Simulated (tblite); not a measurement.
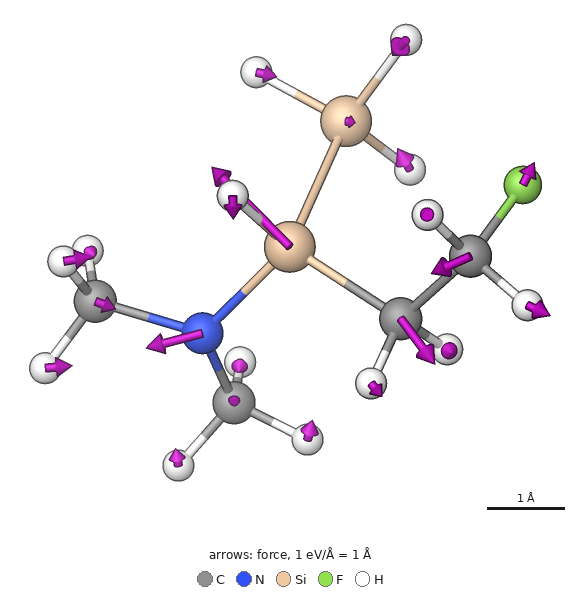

Starting geometry of C4H14FNSi2 with the computed forces as purple arrows. The picture is a ball-and-stick view, seen at a tilt.

Computed with tblite, GFN2-xTB geometry optimisation, gas phase. 

> What follows when this structure is relaxed?

It isn't relaxed: the largest force vector, on a Si atom, is 1.59 eV/Å. The final displacements have little in common with the starting forces (cosine between the two patterns 0.15). Over 109 geometry steps the energy falls by 4.60 kcal/mol. An H atom moves most after the best rigid fit: 0.43 Å. By element the largest moves are H 0.43 Å, F 0.40 Å, C 0.18 Å, Si 0.10 Å, N 0.05 Å. Among the contacts that change: C–Si 1.862 → 1.915 Å, C–N 1.471 → 1.440 Å, H–Si 1.483 → 1.462 Å, C–F 1.366 → 1.380 Å. Among the angles between lasting bonds that change: Si–Si–H 108.8° → 114.5°, Si–C–C 115.2° → 110.3°, N–Si–C 109.7° → 105.3°. The run took 1.1 s on 1 thread of Arm Neoverse V1, on a shared host.
